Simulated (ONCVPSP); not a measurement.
**An ONCV potential for Ge, from input to tests**

Aim: build the potential from the settings below, then test how well it stands in for the atom: other configurations, scattering, ghost states and the plane-wave cutoff that it needs.

Program: ONCVPSP 4.0.1.1 (patched build). Reference atom: PBEsol, scalar-relativistic, spherical and spin-unpolarised. All values are calculated.

## 1. The design

The settings as typed:

```json
{"element": "germanium (Ge, Z = 32)", "type": "optimised norm-conserving Vanderbilt (ONCV)", "frozen core": "[Ne]", "valence charge": "22", "reference configuration": "3s2 3p6 3d10 4s1.75 4p2.25", "partial waves": "3s+4s: rc 0.90 bohr, ncon 5, nbas 10, qcut 12.4 1/bohr, 2 projectors; 3p+4p: rc 1.15 bohr, ncon 5, nbas 9, qcut 9.6 1/bohr, 3 projectors, debl 1.6 Ha; 3d: rc 0.90 bohr, ncon 4, nbas 8, qcut 19.1 1/bohr, local; f scattering state at 0.08 Ha: rc 1.05 bohr, ncon 3, nbas 7, qcut 9.5 1/bohr, 2 projectors, debl 0.4 Ha", "local potential": "the d channel", "core correction": "Teter function, fcfact 2, rcfact 1.6"}
```

An earlier all-electron run gives the scale for the radii.

All-electron outer shells of the reference configuration (PBEsol, scalar-relativistic, ld1.x):

```json
{"shell": "2s", "level (eV)": "-1371.09", "outermost node (bohr)": "0.06", "outermost maximum (bohr)": "0.18"}
{"shell": "2p", "level (eV)": "-1198.53", "outermost node (bohr)": "–", "outermost maximum (bohr)": "0.14"}
{"shell": "3s", "level (eV)": "-168.58", "outermost node (bohr)": "0.26", "outermost maximum (bohr)": "0.54"}
{"shell": "3p", "level (eV)": "-115.89", "outermost node (bohr)": "0.23", "outermost maximum (bohr)": "0.54"}
{"shell": "3d", "level (eV)": "-29.76", "outermost node (bohr)": "–", "outermost maximum (bohr)": "0.50"}
{"shell": "4s", "level (eV)": "-11.99", "outermost node (bohr)": "0.77", "outermost maximum (bohr)": "1.73"}
{"shell": "4p", "level (eV)": "-4.08", "outermost node (bohr)": "0.82", "outermost maximum (bohr)": "2.19"}
```

## 2. Generating the potential

Ge.dat

```
# ATOM AND REFERENCE CONFIGURATION
# atsym  z   nc   nv     iexc    psfile
  Ge 32.00    3    5  -116133      upf
#
#   n    l    f
    1    0    2.00
    2    0    2.00
    2    1    6.00
    3    0    2.00
    3    1    6.00
    3    2   10.00
    4    0    1.75
    4    1    2.25
#
# PSEUDOPOTENTIAL AND OPTIMIZATION
# lmax
    3
#
#   l,   rc,      ep,       ncon, nbas, qcut
    0    0.90    0.00    5   10   12.40
    1    1.15    0.00    5    9    9.60
    2    0.90    0.00    4    8   19.10
    3    1.05    0.08    3    7    9.50
#
# LOCAL POTENTIAL
# lloc, lpopt,  rc(5),   dvloc0
    2    5    0.90    0.00
#
# VANDERBILT-KLEINMAN-BYLANDER PROJECTORs
# l, nproj, debl
    0    2    0.60
    1    3    1.60
    2    0    2.50
    3    2    0.40
#
# MODEL CORE CHARGE
# icmod, fcfact, rcfact
    3    2.00    1.60
#
# LOG DERIVATIVE ANALYSIS
# epsh1, epsh2, depsh
   -8.00    5.00    0.04
#
# OUTPUT GRID
# rlmax, drl
    6.00    0.01
#
# TEST CONFIGURATIONS
# ncnf
    4
# nvcnf
#   n    l    f
    5
    3    0    2.00
    3    1    6.00
    3    2   10.00
    4    0    2.00
    4    1    2.00
#
    5
    3    0    2.00
    3    1    6.00
    3    2   10.00
    4    0    2.00
    4    1    1.00
#
    5
    3    0    2.00
    3    1    6.00
    3    2   10.00
    4    0    2.00
    4    1    0.00
#
    5
    3    0    2.00
    3    1    6.00
    3    2   10.00
    4    0    2.00
    4    1    1.50
#
```

Run with:

```sh
oncvpsp.x < Ge.dat > Ge.out
```

Output in Ge.out (without the consistency checks and plot data):

```text
ONCVPSP  (Optimized Norm-Conservinng Vanderbilt PSeudopotential)
scalar-relativistic version 4.0.1.1, modified

#   n    l    f        energy (Ha)
    1    0    2.00    -4.0249642E+02
    2    0    2.00    -5.0386433E+01
    2    1    6.00    -4.4045039E+01
    3    0    2.00    -6.1951473E+00
    3    1    6.00    -4.2587607E+00
    3    2   10.00    -1.0936985E+00
    4    0    1.75    -4.4077117E-01
    4    1    2.25    -1.4986308E-01

Reference configufation results
  iterations    27
  all-electron total energy (Ha)   -2.09722163D+03

Begin loop to  construct optimized pseudo wave functions
and semi-local pseudopoentials for all angular momenta

Calculating optimized projector #   1

 for l=   0

    Fraction of norm inside rc  0.881389
    Optimizing pswf for qcut=  12.38 a_B^-1,  ecut=  76.62 Ha
    Residual kinetic energy error=  2.18D-04 Ha

    Energy error per electron        Cutoff
         Ha          eV             Ha
         0.01000     0.27211       54.70
         0.00100     0.02721       67.74
         0.00010     0.00272      140.58
         0.00001     0.00027      357.77

Calculating optimized projector #   2

 for l=   0

    Fraction of norm inside rc  0.038546
    Optimizing pswf for qcut=  12.38 a_B^-1,  ecut=  76.62 Ha
    Residual kinetic energy error=  5.50D-05 Ha

    Energy error per electron        Cutoff
         Ha          eV             Ha
         0.01000     0.27211       42.02
         0.00100     0.02721       60.11
         0.00010     0.00272       73.38
         0.00001     0.00027      127.56

   Wellstate for l =  1  n =  5
     eigenvalue =   1.4501
     asymptotic potential =   1.9501
     half-point radius =  3.1043

Calculating optimized projector #   1

 for l=   1

    Fraction of norm inside rc  0.954410
    Optimizing pswf for qcut=   9.61 a_B^-1,  ecut=  46.21 Ha
    Residual kinetic energy error=  1.48D-03 Ha

    Energy error per electron        Cutoff
         Ha          eV             Ha
         0.01000     0.27211       38.94
         0.00100     0.02721       49.47
         0.00010     0.00272      172.42
         0.00001     0.00027      202.49

Calculating optimized projector #   2

 for l=   1

    Fraction of norm inside rc  0.031881
    Optimizing pswf for qcut=   9.61 a_B^-1,  ecut=  46.21 Ha
    Residual kinetic energy error=  1.95D-04 Ha

    Energy error per electron        Cutoff
         Ha          eV             Ha
         0.01000     0.27211       29.33
         0.00100     0.02721       39.91
         0.00010     0.00272       49.13
         0.00001     0.00027      108.39

Calculating optimized projector #   3

 for l=   1

    Fraction of norm inside rc  0.057446
    Optimizing pswf for qcut=   9.61 a_B^-1,  ecut=  46.21 Ha
    Residual kinetic energy error=  4.59D-04 Ha

    Energy error per electron        Cutoff
         Ha          eV             Ha
         0.01000     0.27211       32.88
         0.00100     0.02721       43.19
         0.00010     0.00272       53.59
         0.00001     0.00027      124.17

Calculating optimized projector #   1

 for l=   2

    Fraction of norm inside rc  0.736488
    Optimizing pswf for qcut=  19.10 a_B^-1,  ecut= 182.43 Ha
    Residual kinetic energy error=  2.99D-07 Ha

    Energy error per electron        Cutoff
         Ha          eV             Ha
         0.01000     0.27211      113.65
         0.00100     0.02721      135.05
         0.00010     0.00272      151.72
         0.00001     0.00027      164.88

   Wellstate for l =  3  n =  4
     eigenvalue =   0.0800
     asymptotic potential =   0.5800
     half-point radius = 33.0860

   Wellstate for l =  3  n =  5
     eigenvalue =   0.4800
     asymptotic potential =   0.9800
     half-point radius = 11.2707

Calculating optimized projector #   1

 for l=   3

    Fraction of norm inside rc  0.000000
    Optimizing pswf for qcut=   9.48 a_B^-1,  ecut=  44.98 Ha
    Residual kinetic energy error=  5.76D-10 Ha

    Energy error per electron        Cutoff
         Ha          eV             Ha
         0.01000     0.27211        0.09
         0.00100     0.02721        0.26
         0.00010     0.00272        0.55
         0.00001     0.00027        1.54

Calculating optimized projector #   2

 for l=   3

    Fraction of norm inside rc  0.000150
    Optimizing pswf for qcut=   9.48 a_B^-1,  ecut=  44.98 Ha
    Residual kinetic energy error=  3.84D-07 Ha

    Energy error per electron        Cutoff
         Ha          eV             Ha
         0.01000     0.27211        1.43
         0.00100     0.02721        3.97
         0.00010     0.00272       12.41
         0.00001     0.00027       26.88

Construct Vanderbilt / Kleinmman-Bylander projectors

B matrix Hermiticity error, ll=   0
   1   2    1.0575E-03

  Orthonormal projector coefficients -2.8605E+01  2.7856E+01

B matrix Hermiticity error, ll=   1
   1   2    4.7310E-04
   1   3   -8.1114E-04
   2   3    5.6969E-05

  Orthonormal projector coefficients -1.3412E+02  2.0434E+01 -6.0902E+00

B matrix Hermiticity error, ll=   3
   1   2    5.1536E-10

  Orthonormal projector coefficients -1.0408E+02 -1.2314E+01

Model core correction analysis
  based on d2Exc/dn_idn_j

d2excae - all-electron derivatives

   -4.547194D-02   -4.277884D-02   -3.460576D-02   -2.744039D-03
   -1.277485D-03
   -4.277896D-02   -4.166443D-02   -3.418683D-02   -3.217271D-03
   -1.472731D-03
   -3.460603D-02   -3.418699D-02   -3.324238D-02   -6.145849D-03
   -2.836201D-03
   -2.743981D-03   -3.217155D-03   -6.145304D-03   -3.225665D-02
   -2.467121D-02
   -1.277495D-03   -1.472731D-03   -2.836113D-03   -2.467088D-02
   -2.626732D-02

d2excps - pseudofunction derivatives with no core correction

   -4.739429D-02   -4.397801D-02   -3.899523D-02   -3.047321D-03
   -1.401612D-03
   -4.397816D-02   -4.252600D-02   -3.810165D-02   -3.295528D-03
   -1.514808D-03
   -3.899555D-02   -3.810174D-02   -3.598693D-02   -6.438704D-03
   -3.004973D-03
   -3.047103D-03   -3.295407D-03   -6.438165D-03   -3.228245D-02
   -2.468248D-02
   -1.401624D-03   -1.514808D-03   -3.004888D-03   -2.468215D-02
   -2.626891D-02

rms 2nd derivative error    1.838398E-03

rmatch, rhocmatch    0.3041  130.3658

Teter function model core charge with specified parameters

d2excps - pseudofunction derivatives with core correction

   -4.253197D-02   -4.119345D-02   -3.656294D-02   -2.611621D-03
   -1.264491D-03
   -4.119345D-02   -4.047273D-02   -3.607727D-02   -3.052963D-03
   -1.414365D-03
   -3.656305D-02   -3.607738D-02   -3.388700D-02   -6.235331D-03
   -2.908467D-03
   -2.611546D-03   -3.052836D-03   -6.234786D-03   -3.224380D-02
   -2.467081D-02
   -1.264493D-03   -1.414362D-03   -2.908379D-03   -2.467047D-02
   -2.626415D-02

rms 2nd derivative error    1.103398E-03

Pseudoatom total energy -291.734037

Diagnostic tests using Vanderbilt-Kleinman-Bylander pseudopotentials
  1 or more projectors used as specified by nproj input data

   l    rcore       rmatch      e in        delta e   norm test  slope test

   0   0.9034803   0.9309119  -6.1951473   0.0000038   1.0001645   1.0001736
   0   0.9034803   0.9309119  -0.4407712   0.0000276   1.0001293   1.0001114

   1   1.1546115   1.1896681  -4.2587607  -0.0001696   1.0003411   1.0003103
   1   1.1546115   1.1896681  -0.1498631  -0.0000576   0.9995327   1.0000832
   1   1.1546115   1.1896681   1.4501369  -0.0027693   1.0006173   1.0006173

   2   0.9034803   0.9309119  -1.0936985  -0.0000176   0.9999967   1.0000279

   3   1.0555193   1.0875672   0.0800000  -0.0003472   1.0001693   1.0001693
   3   1.0555193   1.0875672   0.4800000  -0.0003953   1.0001730   1.0001730

 Testing for bound ghosts
   n   l    E NL Schr. Eq   E Basis Diag.   E Cutoff

       0                      -22.280322    549.34  WARNING - GHOST(-)
   1   0       -6.195144       -6.195118    549.34
   2   0       -0.440744       -0.071218    549.34

   2   1       -4.258930       -4.258920    376.45
   3   1       -0.149921        0.072243    376.45

 Testing for highly-localized positive-energy ghosts
       l    <radius>/rc     E Basis Diag.   E Cutoff

       1        0.241306        7.821200    376.45  WARNING - GHOST(+)

       1        0.314719      143.271310    376.45  WARNING - GHOST(+)

       3        0.688371      101.006064    261.47  WARNING - GHOST(+)

Test configuration 0

   n   l     f        eae           eps        diff
   1   0  2.0000 -402.49641880
   2   0  2.0000  -50.38643311
   2   1  6.0000  -44.04503935
   3   0  2.0000   -6.19514733   -6.19514356    3.77D-06
   3   1  6.0000   -4.25876070   -4.25893031   -1.70D-04
   3   2 10.0000   -1.09369854   -1.09371614   -1.76D-05
   4   0  1.7500   -0.44077117   -0.44074361    2.76D-05
   4   1  2.2500   -0.14986308   -0.14992066   -5.76D-05

    Total energies and differences
      AE_ref= -2.09722163D+03  AE_tst= -2.09722163D+03  dif=  0.00D+00
      PS_ref= -2.91734037D+02  PS_tst= -2.91734037D+02  dif=  1.71D-13
      PSP excitation error= -1.71D-13

Test configuration 1

   n   l     f        eae           eps        diff
   1   0  2.0000 -402.47925915
   2   0  2.0000  -50.36994596
   2   1  6.0000  -44.02854919
   3   0  2.0000   -6.17815540   -6.17812973    2.57D-05
   3   1  6.0000   -4.24181632   -4.24196715   -1.51D-04
   3   2 10.0000   -1.07721084   -1.07719659    1.43D-05
   4   0  2.0000   -0.43157489   -0.43155410    2.08D-05
   4   1  2.0000   -0.14321623   -0.14327640   -6.02D-05

    Total energies and differences
      AE_ref= -2.09722163D+03  AE_tst= -2.09729404D+03  dif= -7.24D-02
      PS_ref= -2.91734037D+02  PS_tst= -2.91806426D+02  dif= -7.24D-02
      PSP excitation error= -1.46D-05

Test configuration 2

   n   l     f        eae           eps        diff
   1   0  2.0000 -402.81481964
   2   0  2.0000  -50.70273372
   2   1  6.0000  -44.36169648
   3   0  2.0000   -6.51055147   -6.51053158    1.99D-05
   3   1  6.0000   -4.57423367   -4.57438462   -1.51D-04
   3   2 10.0000   -1.40889149   -1.40896365   -7.22D-05
   4   0  2.0000   -0.73106627   -0.73108087   -1.46D-05
   4   1  1.0000   -0.41368296   -0.41379288   -1.10D-04

    Total energies and differences
      AE_ref= -2.09722163D+03  AE_tst= -2.09702014D+03  dif=  2.01D-01
      PS_ref= -2.91734037D+02  PS_tst= -2.91532404D+02  dif=  2.02D-01
      PSP excitation error= -1.36D-04

Test configuration 3

   n   l     f        eae           eps        diff
   1   0  2.0000 -403.22436181
   2   0  2.0000  -51.10592045
   2   1  6.0000  -44.76566347
   3   0  2.0000   -6.91266269   -6.91263723    2.55D-05
   3   1  6.0000   -4.97630339   -4.97641637   -1.13D-04
   3   2 10.0000   -1.80910453   -1.80932576   -2.21D-04
   4   0  2.0000   -1.07613442   -1.07617799   -4.36D-05

    Total energies and differences
      AE_ref= -2.09722163D+03  AE_tst= -2.09645239D+03  dif=  7.69D-01
      PS_ref= -2.91734037D+02  PS_tst= -2.90964446D+02  dif=  7.70D-01
      PSP excitation error= -3.49D-04

Test configuration 4

   n   l     f        eae           eps        diff
   1   0  2.0000 -402.63642531
   2   0  2.0000  -50.52612253
   2   1  6.0000  -44.18485837
   3   0  2.0000   -6.33420474   -6.33418470    2.00D-05
   3   1  6.0000   -4.39788099   -4.39803716   -1.56D-04
   3   2 10.0000   -1.23302702   -1.23304988   -2.29D-05
   4   0  2.0000   -0.57417100   -0.57416907    1.93D-06
   4   1  1.5000   -0.27169449   -0.27177966   -8.52D-05

    Total energies and differences
      AE_ref= -2.09722163D+03  AE_tst= -2.09719096D+03  dif=  3.07D-02
      PS_ref= -2.91734037D+02  PS_tst= -2.91703300D+02  dif=  3.07D-02
      PSP excitation error= -6.43D-05
```

Wall time 4.6 s (1 thread of Intel Xeon 6975P-C, shared host).

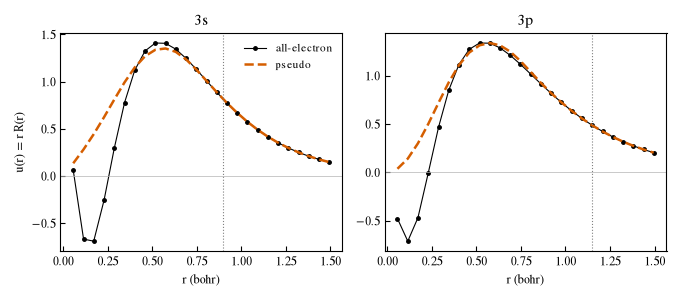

Bound waves of the atom and their pseudo partners (3s, 3p), with the matching radii dotted. The curves join 26 sampled radii, too few to resolve the innermost nodes.

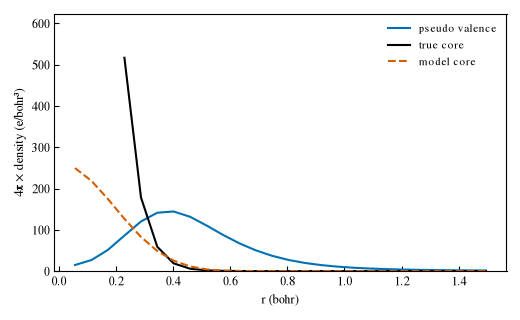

Valence density, true core and model core. The true core is left out near the nucleus, where the program caps it.

## 3. Transferability, from the output's test configurations

Excitation and ionisation energies from 3s2 3p6 3d10 4s1.75 4p2.25, with the error of the potential.

```tsv
valence configuration	charge	ΔE all-electron (eV)	error AE − PS (meV)
3s2 3p6 3d10 4s2 4p2	0	-1.970	-0.4
3s2 3p6 3d10 4s2 4p1	+1	5.483	-3.7
3s2 3p6 3d10 4s2 4p0	+2	20.932	-9.5
3s2 3p6 3d10 4s2 4p1.5	+0.5	0.835	-1.7
```

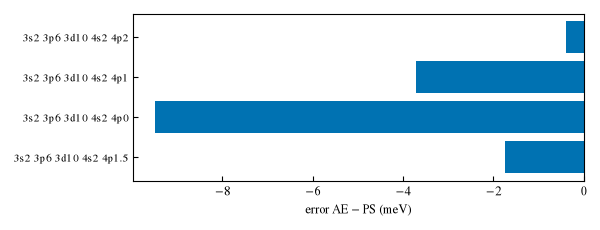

Error of the potential in each test configuration.

## 4. Logarithmic derivatives

Taken from the files of the generation run. The phase is arctan(r·R′/R) of the radial function R, unwrapped, with energies in Ha. A pole is an energy at which the radial function vanishes at the test radius. The pseudo phase is shifted by a multiple of π to meet the all-electron one at the reference energy. Levels narrower than the energy grid can be missing from the poles. The last column is the largest difference on the grid between −0.5 and +0.5 Ha.

| channel | radius (bohr) | reference (Ha) | poles AE | poles PS | window around the reference with phases within 0.05 rad (Ha) | largest difference near zero (rad) |
| --- | --- | --- | --- | --- | --- | --- |
| s | 0.91 | -0.44 | -3.90 | -3.89 | the whole range | 0.000 |
| p | 1.17 | -0.15 | -3.64 | -3.64 | the whole range | 0.001 |
| d | 0.91 | -1.09 | 1.15 | 1.28 | below 3.6 | 0.007 |
| f | 1.07 | 0.08 | none | none | the whole range | 0.000 |

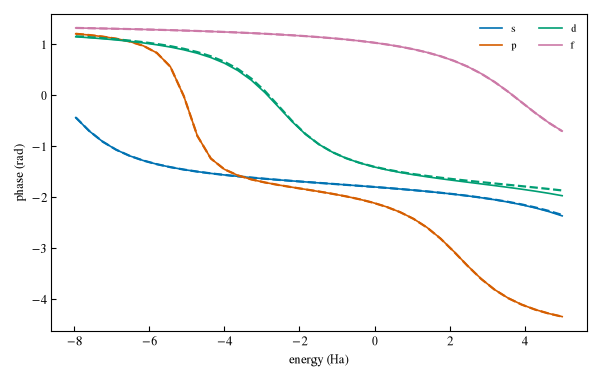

Phases by channel: all-electron solid, pseudo dashed.

## 5. Convergence and ghost test

From the same output: the cutoffs (Ha) at which the residual kinetic energy of the hardest occupied pseudo-wave falls to 1 and 0.1 mHa per electron are 135 Ha and 172 Ha.

The program's own ghost test: GHOST(-) flagged for s at -606.3 eV; GHOST(+) flagged for p at 212.8 eV, p at 3898.6 eV, f at 2748.5 eV.

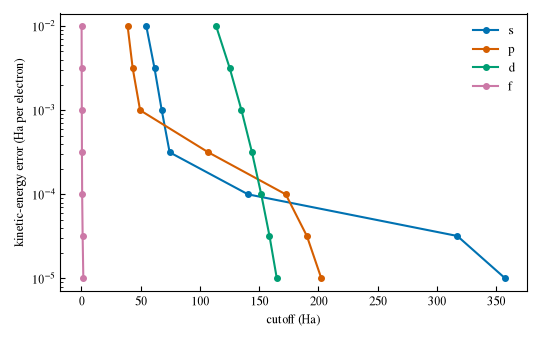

Convergence profile of the first projector's wave in each channel.

## 6. Summary of results

```
                                                quantity                                    value
  cutoffs for 1 and 0.1 mHa per electron, occupied waves                        135 Ha and 172 Ha
                                            bound ghosts                          s at -606.28 eV
                                          GHOST(+) flags  p at 213 eV, p at 3899 eV, f at 2749 eV
                            largest test error (AE − PS)       -9.5 meV, for 3s2 3p6 3d10 4s2 4p0
largest phase difference near zero energy, channels read                                0.007 rad
 rms error of d²Exc/dn², without and with the model core                        1.84 and 1.10 mHa
```

A bound ghost (s) makes it unfit for use: electrons can fall into a state that the atom doesn't have. The worst unpolarised test, 3s2 3p6 3d10 4s2 4p0, is off by 9.5 meV on 20.9 eV; by total energies transferability rates as good. Atomic tests can pass in spite of a ghost, since they solve only for the levels asked. It counts as very hard, with 135 Ha needed at the looser tolerance. At the looser tolerance the 3d wave is the slowest; 3s needs 68 Ha. Near zero energy the phases of the channels with partial waves agree within 0.007 rad. The program also flags highly localised states, GHOST(+) (p, f). All of this concerns the isolated atom, not yet a solid.
